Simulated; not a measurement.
```xyz
12

Al   -1.2734   -0.1561    0.0704
C     1.2939    0.5181    1.1552
C    -0.4830   -0.6457   -1.6192
F    -1.5184   -1.2760    1.2576
H     0.6567    1.3042    0.7365
Cl   -2.2225    1.6913    0.3653
H     1.9745    0.1499    0.3901
H     0.7189   -0.3136    1.5736
H     1.8545    0.9673    1.9744
H     0.0304    0.2015   -2.0796
H     0.2276   -1.4676   -1.5069
H    -1.2592   -0.9734   -2.3175
```

The product side of a reaction path; geometry: PBE0-D4/def2-TZVP.

Level of theory: RKS PBE0-D4/def2-TZVPP.

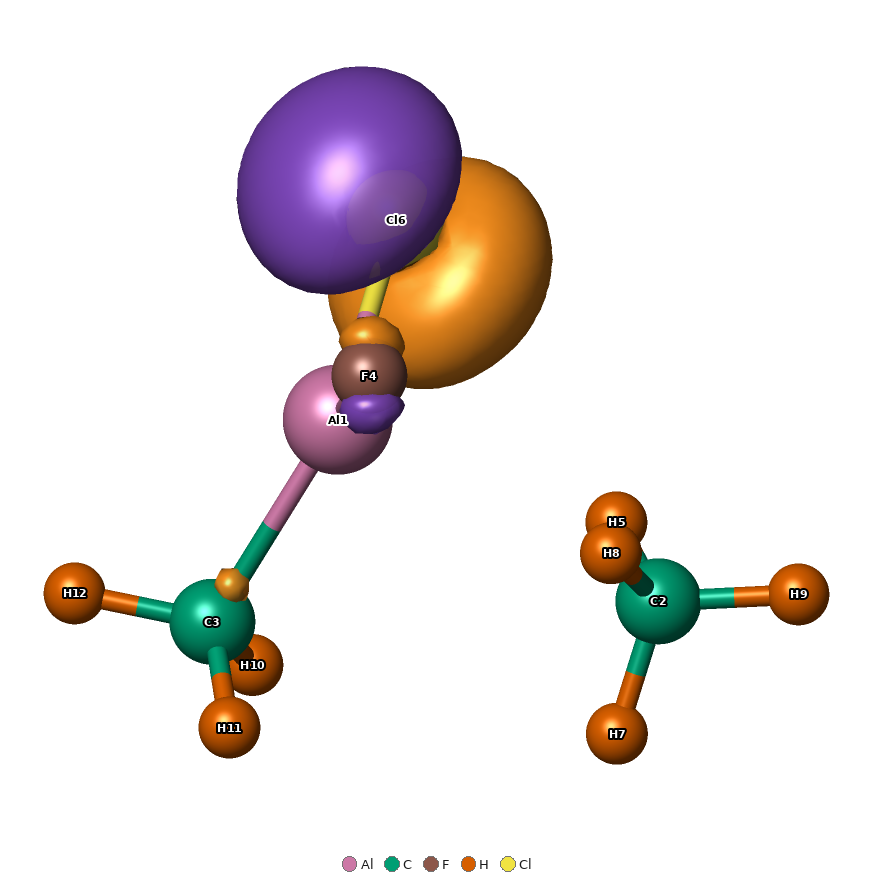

CH₃AlClF···CH₄. The HOMO−1 at ±0.2 Å⁻³ᐟ² (orange and purple are the two phases), seen across its widest extent.

Q: What is the character of this orbital?

A: Its weight (Hirshfeld) is mainly on Cl6 (about 85 %); largely a lone pair of Cl6. Its energy is −9.28 eV.

A run of the PBE0-D4/def2-TZVPP calculation behind this (12 atoms in its input) took 1.7 s (wall time) on 8 threads of Arm Neoverse V2. The host was shared with other jobs. The program was a development build.
